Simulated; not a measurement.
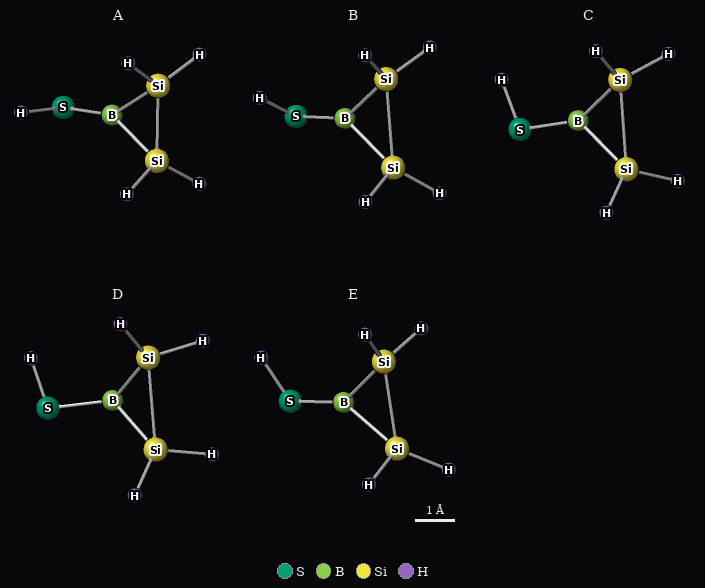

5 geometries from one relaxation of BSi₂H₅S (coarse preliminary run), in shuffled order. Style: ball-and-stick. Shown at a tilt.

The start comes from a force field.

All numbers below come from RKS PBE-D4/def2-SVP. Set-up: force threshold 0.03 eV/Å; at most 200 steps.

Q: Order the frames from highest to lowest energy.

A: A, B, E, C, D. They are steps 0, 3, 6, 12, 20, at +233.9 kJ/mol, +73.2 kJ/mol, +21.0 kJ/mol, +5.89 kJ/mol relative to the last. The atom that moves furthest after the best rigid fit is the S atom (0.96 Å). Largest moves by element: S 0.96 Å, H 0.91 Å, Si 0.38 Å, B 0.19 Å. Among the contacts that change: Si–Si 1.985 → 2.416 Å, H–Si 1.440 → 1.505 Å, B–Si 2.025 → 1.960 Å, B–S 1.820 → 1.775 Å. Bond angles that change, for instance: S–B–Si 149.1° → 128.0°, Si–Si–H 118.6° → 100.8°, Si–Si–H 117.7° → 101.0°. The energy falls by 233.9 kJ/mol in 19 accepted moves (20 points after the start). The largest force component goes from 5.2 to 0.01 eV/Å. The line search rejected the trial step at point 9 of the run, counted from 0. Cost: 35 s on 2 threads of Arm Neoverse V2, with other jobs on the host.
